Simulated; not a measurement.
# Molecular dynamics of SiH5 (part 1 of 3)

System: SiH5, multiplicity 2.
Method: UKS PBE0-D4/def2-SVP.

It belongs to a series of runs on one base structure; here: dynamics from the highest image of the converged band.

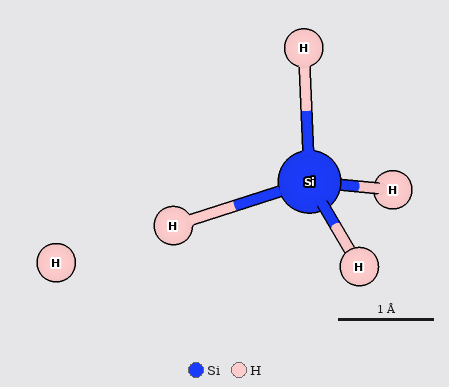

Figure 1. The input geometry (ball-and-stick view, seen at a tilt).

### Summary

| quantity | value |
| --- | --- |
| outcome | finished |
| mean temperature over the second half | 1006 K |
| trajectory | 200 steps, 100 fs |
| ensemble | nve |
| temperature in the input | 300.0 K |
| time step | 0.5 fs |
| potential energy (last step) | −7950.1471 eV |
| mean-field energy (last step) | −7950.1169 eV |
| ⟨S²⟩ (last step) | 0.752 |
| largest force (length of the vector) (last step) | 4.028 eV/Å |
| hardware | 1 thread of AMD EPYC (Zen 3), 32 GiB of memory available, shared host |
| wall time | 2.4 min |
| peak memory | 0.11 GiB |

### Notes

So short a trajectory is not equilibrated.

### The input
```yaml
crystal:
  periodic: [false, false, false]
  atoms:
    - { symbol: Si, position_ang: [0.001247, 0.0, -0.011743] }
    - { symbol: H, position_ang: [0.003055, 0.0, 1.542304] }
    - { symbol: H, position_ang: [1.412357, 0.0, -0.499103] }
    - { symbol: H, position_ang: [-0.705875, 1.222944, -0.49459] }
    - { symbol: H, position_ang: [-0.705875, -1.222944, -0.49459] }
    - { symbol: H, position_ang: [-0.00351, 0.0, 2.879123] }
magnetization:
  spin_polarized: true
  initial_magnetization: 1
basis:
  gaussian: { orbitals: def2-SVP }
hamiltonian:
  xc: pbe0
  dispersion: d4
md:
  timestep: 0.5
  n_steps: 200
  ensemble: nve
  temperature: 300.0
  initial_velocities: maxwell_boltzmann
  seed: 5189
```

Run as:
```bash
dft run input.yaml --threads 1 --pin off --max-ram 2048MiB --backend cpu --events-out ev --progress --plain --runs-dir out
```

### The program's output
```
Engine: dft, x86_64-unknown-linux-gnu
Functional definition: PBE0
  parameter a = 0.25
  parameter kappa = 0.804
  parameter beta = 0.06672455060314922
  exchange = (1 - a)*pbe_x(kappa = kappa, mu = beta*pi^2/3) + a*exact_x
  correlation = pbe_c(beta = beta)
451 factors; integrals over basis functions are off by at most 1.5e-4 eV
mean field evaluation 1: about -7949.5098 eV, gradient 4.6e0 eV
mean field evaluation 2: about -7949.7591 eV, gradient 1.4e0 eV
mean field evaluation 4: about -7949.7924 eV, gradient 1.9e-1 eV
mean field evaluation 8: about -7949.7941 eV, gradient 9.8e-3 eV
mean field -7949.79412488 eV, -292.1495455255 hartree, gradient 2.1e-5 eV, S^2 0.755086; 0 other end points of the search recorded, 0 dependent functions left out
the calculation of the forces begins
reference -7949.79415084 eV, -292.1495464793 hartree; 10, 9 occupied and 33, 34 virtual orbitals, 451 factors
md step     0: t =     0.00 fs  T =   300.0 K  F+E_penalty+E_count = -7949.84444194 eV  E_kin = 0.155112 eV  conserved = -7949.68932994 eV  (24 SCF iters)
these checks for a lower state are left out or cut short: starts, cluster_reference, orbital_swaps, neighbouring_geometries, increment
451 factors; integrals over basis functions are off by at most 1.4e-4 eV
mean field evaluation 16: about -7949.7895 eV, gradient 3.4e-1 eV
mean field -7949.79115942 eV, -292.1494365468 hartree, gradient 2.7e-5 eV, S^2 0.755244; 0 other end points of the search recorded, 0 dependent functions left out
the calculation of the forces begins
reference -7949.79118535 eV, -292.1494374995 hartree; 10, 9 occupied and 33, 34 virtual orbitals, 451 factors
md step     1: t =     0.50 fs  T =   294.4 K  F+E_penalty+E_count = -7949.84150971 eV  E_kin = 0.152194 eV  conserved = -7949.68931614 eV  (21 SCF iters)
[... from here on the SCF iterations and repeated set-up lines of each step are left out, up to the last step ...]
md step     2: t =     1.00 fs  T =   278.1 K  F+E_penalty+E_count = -7949.83303024 eV  E_kin = 0.143781 eV  conserved = -7949.68924957 eV  (21 SCF iters)
md step     3: t =     1.50 fs  T =   253.3 K  F+E_penalty+E_count = -7949.82010220 eV  E_kin = 0.130964 eV  conserved = -7949.68913820 eV  (21 SCF iters)
md step     4: t =     2.00 fs  T =   223.4 K  F+E_penalty+E_count = -7949.80452026 eV  E_kin = 0.115520 eV  conserved = -7949.68900029 eV  (21 SCF iters)
md step     5: t =     2.50 fs  T =   192.7 K  F+E_penalty+E_count = -7949.78847400 eV  E_kin = 0.099610 eV  conserved = -7949.68886388 eV  (21 SCF iters)
md step     6: t =     3.00 fs  T =   165.1 K  F+E_penalty+E_count = -7949.77411457 eV  E_kin = 0.085356 eV  conserved = -7949.68875852 eV  (21 SCF iters)
md step     7: t =     3.50 fs  T =   143.9 K  F+E_penalty+E_count = -7949.76309853 eV  E_kin = 0.074392 eV  conserved = -7949.68870681 eV  (21 SCF iters)
md step     8: t =     4.00 fs  T =   130.6 K  F+E_penalty+E_count = -7949.75624027 eV  E_kin = 0.067523 eV  conserved = -7949.68871699 eV  (21 SCF iters)
md step     9: t =     4.50 fs  T =   124.9 K  F+E_penalty+E_count = -7949.75338451 eV  E_kin = 0.064604 eV  conserved = -7949.68878044 eV  (21 SCF iters)
md step    10: t =     5.00 fs  T =   125.1 K  F+E_penalty+E_count = -7949.75353611 eV  E_kin = 0.064661 eV  conserved = -7949.68887529 eV  (21 SCF iters)
md step    11: t =     5.50 fs  T =   128.1 K  F+E_penalty+E_count = -7949.75519415 eV  E_kin = 0.066220 eV  conserved = -7949.68897425 eV  (21 SCF iters)
md step    12: t =     6.00 fs  T =   131.0 K  F+E_penalty+E_count = -7949.75677376 eV  E_kin = 0.067721 eV  conserved = -7949.68905297 eV  (21 SCF iters)
md step    13: t =     6.50 fs  T =   131.3 K  F+E_penalty+E_count = -7949.75698946 eV  E_kin = 0.067895 eV  conserved = -7949.68909487 eV  (21 SCF iters)
md step    14: t =     7.00 fs  T =   127.7 K  F+E_penalty+E_count = -7949.75511622 eV  E_kin = 0.066021 eV  conserved = -7949.68909484 eV  (21 SCF iters)
md step    15: t =     7.50 fs  T =   120.0 K  F+E_penalty+E_count = -7949.75109187 eV  E_kin = 0.062036 eV  conserved = -7949.68905568 eV  (22 SCF iters)
md step    16: t =     8.00 fs  T =   109.3 K  F+E_penalty+E_count = -7949.74548483 eV  E_kin = 0.056500 eV  conserved = -7949.68898510 eV  (23 SCF iters)
md step    17: t =     8.50 fs  T =    97.6 K  F+E_penalty+E_count = -7949.73936869 eV  E_kin = 0.050474 eV  conserved = -7949.68889503 eV  (23 SCF iters)
md step    18: t =     9.00 fs  T =    87.7 K  F+E_penalty+E_count = -7949.73414078 eV  E_kin = 0.045343 eV  conserved = -7949.68879766 eV  (22 SCF iters)
md step    19: t =     9.50 fs  T =    82.4 K  F+E_penalty+E_count = -7949.73132652 eV  E_kin = 0.042621 eV  conserved = -7949.68870571 eV  (22 SCF iters)
md step    20: t =    10.00 fs  T =    84.6 K  F+E_penalty+E_count = -7949.73238448 eV  E_kin = 0.043756 eV  conserved = -7949.68862871 eV  (22 SCF iters)
md step    21: t =    10.50 fs  T =    96.6 K  F+E_penalty+E_count = -7949.73853858 eV  E_kin = 0.049963 eV  conserved = -7949.68857579 eV  (22 SCF iters)
md step    22: t =    11.00 fs  T =   120.1 K  F+E_penalty+E_count = -7949.75063766 eV  E_kin = 0.062085 eV  conserved = -7949.68855311 eV  (23 SCF iters)
md step    23: t =    11.50 fs  T =   155.7 K  F+E_penalty+E_count = -7949.76905994 eV  E_kin = 0.080496 eV  conserved = -7949.68856424 eV  (23 SCF iters)
md step    24: t =    12.00 fs  T =   203.2 K  F+E_penalty+E_count = -7949.79366162 eV  E_kin = 0.105050 eV  conserved = -7949.68861128 eV  (22 SCF iters)
md step    25: t =    12.50 fs  T =   261.2 K  F+E_penalty+E_count = -7949.82375765 eV  E_kin = 0.135061 eV  conserved = -7949.68869694 eV  (22 SCF iters)
md step    26: t =    13.00 fs  T =   327.4 K  F+E_penalty+E_count = -7949.85810168 eV  E_kin = 0.169271 eV  conserved = -7949.68883049 eV  (23 SCF iters)
md step    27: t =    13.50 fs  T =   398.0 K  F+E_penalty+E_count = -7949.89479657 eV  E_kin = 0.205767 eV  conserved = -7949.68902995 eV  (23 SCF iters)
md step    28: t =    14.00 fs  T =   467.6 K  F+E_penalty+E_count = -7949.93107961 eV  E_kin = 0.241752 eV  conserved = -7949.68932779 eV  (22 SCF iters)
md step    29: t =    14.50 fs  T =   528.2 K  F+E_penalty+E_count = -7949.96288328 eV  E_kin = 0.273114 eV  conserved = -7949.68976909 eV  (23 SCF iters, 3 dispersion substeps)
md step    30: t =    15.00 fs  T =   567.0 K  F+E_penalty+E_count = -7949.98351639 eV  E_kin = 0.293159 eV  conserved = -7949.69035744 eV  (23 SCF iters, 3 dispersion substeps)
md step    31: t =    15.50 fs  T =   568.7 K  F+E_penalty+E_count = -7949.98493892 eV  E_kin = 0.294065 eV  conserved = -7949.69087393 eV  (23 SCF iters, 3 dispersion substeps)
md step    32: t =    16.00 fs  T =   531.3 K  F+E_penalty+E_count = -7949.96575152 eV  E_kin = 0.274689 eV  conserved = -7949.69106236 eV  (23 SCF iters, 3 dispersion substeps)
md step    33: t =    16.50 fs  T =   454.3 K  F+E_penalty+E_count = -7949.92521140 eV  E_kin = 0.234888 eV  conserved = -7949.69032310 eV  (22 SCF iters, 3 dispersion substeps)
md step    34: t =    17.00 fs  T =   363.7 K  F+E_penalty+E_count = -7949.87664170 eV  E_kin = 0.188034 eV  conserved = -7949.68860756 eV  (22 SCF iters, 3 dispersion substeps)
md step    35: t =    17.50 fs  T =   309.1 K  F+E_penalty+E_count = -7949.84691165 eV  E_kin = 0.159819 eV  conserved = -7949.68709303 eV  (22 SCF iters, 3 dispersion substeps)
md step    36: t =    18.00 fs  T =   330.9 K  F+E_penalty+E_count = -7949.85836962 eV  E_kin = 0.171078 eV  conserved = -7949.68729119 eV  (21 SCF iters, 3 dispersion substeps)
md step    37: t =    18.50 fs  T =   423.7 K  F+E_penalty+E_count = -7949.90811358 eV  E_kin = 0.219084 eV  conserved = -7949.68903006 eV  (22 SCF iters, 3 dispersion substeps)
md step    38: t =    19.00 fs  T =   540.9 K  F+E_penalty+E_count = -7949.97035691 eV  E_kin = 0.279652 eV  conserved = -7949.69070480 eV  (23 SCF iters, 3 dispersion substeps)
md step    39: t =    19.50 fs  T =   633.2 K  F+E_penalty+E_count = -7950.01872298 eV  E_kin = 0.327397 eV  conserved = -7949.69132641 eV  (22 SCF iters, 3 dispersion substeps)
md step    40: t =    20.00 fs  T =   678.6 K  F+E_penalty+E_count = -7950.04193152 eV  E_kin = 0.350860 eV  conserved = -7949.69107166 eV  (22 SCF iters, 3 dispersion substeps)
md step    41: t =    20.50 fs  T =   680.4 K  F+E_penalty+E_count = -7950.04239034 eV  E_kin = 0.351809 eV  conserved = -7949.69058114 eV  (23 SCF iters, 3 dispersion substeps)
md step    42: t =    21.00 fs  T =   646.2 K  F+E_penalty+E_count = -7950.02411669 eV  E_kin = 0.334126 eV  conserved = -7949.68999027 eV  (23 SCF iters, 3 dispersion substeps)
md step    43: t =    21.50 fs  T =   591.2 K  F+E_penalty+E_count = -7949.99522365 eV  E_kin = 0.305670 eV  conserved = -7949.68955382 eV  (23 SCF iters, 3 dispersion substeps)
md step    44: t =    22.00 fs  T =   527.2 K  F+E_penalty+E_count = -7949.96176500 eV  E_kin = 0.272596 eV  conserved = -7949.68916868 eV  (23 SCF iters, 3 dispersion substeps)
md step    45: t =    22.50 fs  T =   465.6 K  F+E_penalty+E_count = -7949.92957492 eV  E_kin = 0.240750 eV  conserved = -7949.68882523 eV  (23 SCF iters, 3 dispersion substeps)
md step    46: t =    23.00 fs  T =   417.8 K  F+E_penalty+E_count = -7949.90449350 eV  E_kin = 0.215996 eV  conserved = -7949.68849723 eV  (22 SCF iters, 3 dispersion substeps)
md step    47: t =    23.50 fs  T =   394.1 K  F+E_penalty+E_count = -7949.89192691 eV  E_kin = 0.203749 eV  conserved = -7949.68817774 eV  (22 SCF iters, 3 dispersion substeps)
md step    48: t =    24.00 fs  T =   404.3 K  F+E_penalty+E_count = -7949.89696531 eV  E_kin = 0.209048 eV  conserved = -7949.68791764 eV  (23 SCF iters, 3 dispersion substeps)
md step    49: t =    24.50 fs  T =   456.0 K  F+E_penalty+E_count = -7949.92363073 eV  E_kin = 0.235769 eV  conserved = -7949.68786212 eV  (23 SCF iters, 3 dispersion substeps)
md step    50: t =    25.00 fs  T =   549.7 K  F+E_penalty+E_count = -7949.97251428 eV  E_kin = 0.284214 eV  conserved = -7949.68830063 eV  (23 SCF iters, 3 dispersion substeps)
md step    51: t =    25.50 fs  T =   667.9 K  F+E_penalty+E_count = -7950.03495089 eV  E_kin = 0.345333 eV  conserved = -7949.68961781 eV  (23 SCF iters, 3 dispersion substeps)
md step    52: t =    26.00 fs  T =   776.1 K  F+E_penalty+E_count = -7950.09268120 eV  E_kin = 0.401260 eV  conserved = -7949.69142072 eV  (22 SCF iters, 3 dispersion substeps)
md step    53: t =    26.50 fs  T =   838.8 K  F+E_penalty+E_count = -7950.12772323 eV  E_kin = 0.433687 eV  conserved = -7949.69403639 eV  (22 SCF iters, 3 dispersion substeps)
md step    54: t =    27.00 fs  T =   793.8 K  F+E_penalty+E_count = -7950.10532503 eV  E_kin = 0.410420 eV  conserved = -7949.69490475 eV  (22 SCF iters, 3 dispersion substeps)
md step    55: t =    27.50 fs  T =   642.1 K  F+E_penalty+E_count = -7950.02317942 eV  E_kin = 0.331994 eV  conserved = -7949.69118533 eV  (22 SCF iters, 3 dispersion substeps)
md step    56: t =    28.00 fs  T =   504.7 K  F+E_penalty+E_count = -7949.94595454 eV  E_kin = 0.260971 eV  conserved = -7949.68498346 eV  (22 SCF iters, 3 dispersion substeps)
md step    57: t =    28.50 fs  T =   540.7 K  F+E_penalty+E_count = -7949.96436093 eV  E_kin = 0.279569 eV  conserved = -7949.68479167 eV  (22 SCF iters, 3 dispersion substeps)
md step    58: t =    29.00 fs  T =   753.4 K  F+E_penalty+E_count = -7950.08071392 eV  E_kin = 0.389529 eV  conserved = -7949.69118496 eV  (22 SCF iters, 3 dispersion substeps)
md step    59: t =    29.50 fs  T =   979.1 K  F+E_penalty+E_count = -7950.20185692 eV  E_kin = 0.506219 eV  conserved = -7949.69563787 eV  (22 SCF iters, 3 dispersion substeps)
md step    60: t =    30.00 fs  T =  1079.5 K  F+E_penalty+E_count = -7950.25339958 eV  E_kin = 0.558133 eV  conserved = -7949.69526655 eV  (22 SCF iters, 3 dispersion substeps)
md step    61: t =    30.50 fs  T =  1041.0 K  F+E_penalty+E_count = -7950.23092575 eV  E_kin = 0.538241 eV  conserved = -7949.69268439 eV  (22 SCF iters, 3 dispersion substeps)
md step    62: t =    31.00 fs  T =   927.5 K  F+E_penalty+E_count = -7950.17010158 eV  E_kin = 0.479547 eV  conserved = -7949.69055486 eV  (24 SCF iters, 3 dispersion substeps)
md step    63: t =    31.50 fs  T =   790.4 K  F+E_penalty+E_count = -7950.09735431 eV  E_kin = 0.408670 eV  conserved = -7949.68868386 eV  (23 SCF iters, 3 dispersion substeps)
md step    64: t =    32.00 fs  T =   680.6 K  F+E_penalty+E_count = -7950.03943622 eV  E_kin = 0.351873 eV  conserved = -7949.68756360 eV  (25 SCF iters, 3 dispersion substeps)
md step    65: t =    32.50 fs  T =   637.6 K  F+E_penalty+E_count = -7950.01672671 eV  E_kin = 0.329675 eV  conserved = -7949.68705151 eV  (22 SCF iters, 3 dispersion substeps)
md step    66: t =    33.00 fs  T =   678.3 K  F+E_penalty+E_count = -7950.03781204 eV  E_kin = 0.350716 eV  conserved = -7949.68709577 eV  (23 SCF iters, 3 dispersion substeps)
md step    67: t =    33.50 fs  T =   799.8 K  F+E_penalty+E_count = -7950.10143800 eV  E_kin = 0.413518 eV  conserved = -7949.68791996 eV  (24 SCF iters, 3 dispersion substeps)
md step    68: t =    34.00 fs  T =   970.9 K  F+E_penalty+E_count = -7950.19185085 eV  E_kin = 0.502006 eV  conserved = -7949.68984524 eV  (22 SCF iters, 3 dispersion substeps)
md step    69: t =    34.50 fs  T =  1139.6 K  F+E_penalty+E_count = -7950.28172789 eV  E_kin = 0.589209 eV  conserved = -7949.69251849 eV  (22 SCF iters, 3 dispersion substeps)
md step    70: t =    35.00 fs  T =  1240.8 K  F+E_penalty+E_count = -7950.33743367 eV  E_kin = 0.641541 eV  conserved = -7949.69589313 eV  (22 SCF iters, 3 dispersion substeps)
md step    71: t =    35.50 fs  T =  1190.6 K  F+E_penalty+E_count = -7950.31233839 eV  E_kin = 0.615592 eV  conserved = -7949.69674642 eV  (23 SCF iters, 3 dispersion substeps)
md step    72: t =    36.00 fs  T =   996.5 K  F+E_penalty+E_count = -7950.20669122 eV  E_kin = 0.515255 eV  conserved = -7949.69143652 eV  (22 SCF iters, 3 dispersion substeps)
md step    73: t =    36.50 fs  T =   822.8 K  F+E_penalty+E_count = -7950.10924109 eV  E_kin = 0.425442 eV  conserved = -7949.68379951 eV  (22 SCF iters, 3 dispersion substeps)
md step    74: t =    37.00 fs  T =   859.3 K  F+E_penalty+E_count = -7950.12943340 eV  E_kin = 0.444298 eV  conserved = -7949.68513578 eV  (22 SCF iters, 3 dispersion substeps)
md step    75: t =    37.50 fs  T =  1074.0 K  F+E_penalty+E_count = -7950.24863148 eV  E_kin = 0.555327 eV  conserved = -7949.69330470 eV  (21 SCF iters, 3 dispersion substeps)
md step    76: t =    38.00 fs  T =  1257.0 K  F+E_penalty+E_count = -7950.34711115 eV  E_kin = 0.649912 eV  conserved = -7949.69719936 eV  (22 SCF iters, 3 dispersion substeps)
md step    77: t =    38.50 fs  T =  1275.5 K  F+E_penalty+E_count = -7950.35492173 eV  E_kin = 0.659464 eV  conserved = -7949.69545757 eV  (22 SCF iters, 3 dispersion substeps)
md step    78: t =    39.00 fs  T =  1151.0 K  F+E_penalty+E_count = -7950.28714311 eV  E_kin = 0.595125 eV  conserved = -7949.69201796 eV  (23 SCF iters, 3 dispersion substeps)
md step    79: t =    39.50 fs  T =   972.9 K  F+E_penalty+E_count = -7950.19246384 eV  E_kin = 0.503039 eV  conserved = -7949.68942494 eV  (23 SCF iters, 3 dispersion substeps)
md step    80: t =    40.00 fs  T =   806.7 K  F+E_penalty+E_count = -7950.10463159 eV  E_kin = 0.417100 eV  conserved = -7949.68753199 eV  (24 SCF iters, 3 dispersion substeps)
md step    81: t =    40.50 fs  T =   709.6 K  F+E_penalty+E_count = -7950.05355792 eV  E_kin = 0.366877 eV  conserved = -7949.68668126 eV  (22 SCF iters, 3 dispersion substeps)
md step    82: t =    41.00 fs  T =   711.6 K  F+E_penalty+E_count = -7950.05461969 eV  E_kin = 0.367932 eV  conserved = -7949.68668793 eV  (23 SCF iters, 3 dispersion substeps)
md step    83: t =    41.50 fs  T =   812.2 K  F+E_penalty+E_count = -7950.10755213 eV  E_kin = 0.419940 eV  conserved = -7949.68761190 eV  (24 SCF iters, 3 dispersion substeps)
md step    84: t =    42.00 fs  T =   978.3 K  F+E_penalty+E_count = -7950.19546902 eV  E_kin = 0.505801 eV  conserved = -7949.68966827 eV  (23 SCF iters, 3 dispersion substeps)
md step    85: t =    42.50 fs  T =  1151.8 K  F+E_penalty+E_count = -7950.28812750 eV  E_kin = 0.595550 eV  conserved = -7949.69257789 eV  (23 SCF iters, 3 dispersion substeps)
md step    86: t =    43.00 fs  T =  1257.3 K  F+E_penalty+E_count = -7950.34628448 eV  E_kin = 0.650081 eV  conserved = -7949.69620346 eV  (22 SCF iters, 3 dispersion substeps)
md step    87: t =    43.50 fs  T =  1203.8 K  F+E_penalty+E_count = -7950.31968876 eV  E_kin = 0.622399 eV  conserved = -7949.69728932 eV  (23 SCF iters, 3 dispersion substeps)
md step    88: t =    44.00 fs  T =   993.8 K  F+E_penalty+E_count = -7950.20564085 eV  E_kin = 0.513834 eV  conserved = -7949.69180729 eV  (21 SCF iters, 3 dispersion substeps)
md step    89: t =    44.50 fs  T =   798.6 K  F+E_penalty+E_count = -7950.09639930 eV  E_kin = 0.412892 eV  conserved = -7949.68350759 eV  (21 SCF iters, 3 dispersion substeps)
md step    90: t =    45.00 fs  T =   824.3 K  F+E_penalty+E_count = -7950.11091512 eV  E_kin = 0.426177 eV  conserved = -7949.68473773 eV  (23 SCF iters, 3 dispersion substeps)
md step    91: t =    45.50 fs  T =  1042.1 K  F+E_penalty+E_count = -7950.23224703 eV  E_kin = 0.538790 eV  conserved = -7949.69345659 eV  (21 SCF iters, 3 dispersion substeps)
md step    92: t =    46.00 fs  T =  1229.3 K  F+E_penalty+E_count = -7950.33314929 eV  E_kin = 0.635603 eV  conserved = -7949.69754666 eV  (21 SCF iters, 3 dispersion substeps)
md step    93: t =    46.50 fs  T =  1246.4 K  F+E_penalty+E_count = -7950.34002914 eV  E_kin = 0.644440 eV  conserved = -7949.69558934 eV  (22 SCF iters, 3 dispersion substeps)
md step    94: t =    47.00 fs  T =  1118.6 K  F+E_penalty+E_count = -7950.27026064 eV  E_kin = 0.578385 eV  conserved = -7949.69187582 eV  (22 SCF iters, 3 dispersion substeps)
md step    95: t =    47.50 fs  T =   942.2 K  F+E_penalty+E_count = -7950.17622122 eV  E_kin = 0.487147 eV  conserved = -7949.68907433 eV  (24 SCF iters, 3 dispersion substeps)
md step    96: t =    48.00 fs  T =   791.0 K  F+E_penalty+E_count = -7950.09615607 eV  E_kin = 0.408965 eV  conserved = -7949.68719060 eV  (24 SCF iters, 3 dispersion substeps)
md step    97: t =    48.50 fs  T =   722.0 K  F+E_penalty+E_count = -7950.05977463 eV  E_kin = 0.373311 eV  conserved = -7949.68646383 eV  (21 SCF iters, 3 dispersion substeps)
md step    98: t =    49.00 fs  T =   760.9 K  F+E_penalty+E_count = -7950.08013427 eV  E_kin = 0.393418 eV  conserved = -7949.68671653 eV  (22 SCF iters, 3 dispersion substeps)
md step    99: t =    49.50 fs  T =   899.1 K  F+E_penalty+E_count = -7950.15289109 eV  E_kin = 0.464887 eV  conserved = -7949.68800408 eV  (23 SCF iters, 3 dispersion substeps)
md step   100: t =    50.00 fs  T =  1093.3 K  F+E_penalty+E_count = -7950.25567563 eV  E_kin = 0.565281 eV  conserved = -7949.69039469 eV  (23 SCF iters, 3 dispersion substeps)
md step   101: t =    50.50 fs  T =  1277.8 K  F+E_penalty+E_count = -7950.35444232 eV  E_kin = 0.660656 eV  conserved = -7949.69378622 eV  (23 SCF iters, 3 dispersion substeps)
md step   102: t =    51.00 fs  T =  1361.3 K  F+E_penalty+E_count = -7950.40112495 eV  E_kin = 0.703836 eV  conserved = -7949.69728863 eV  (21 SCF iters, 3 dispersion substeps)
```
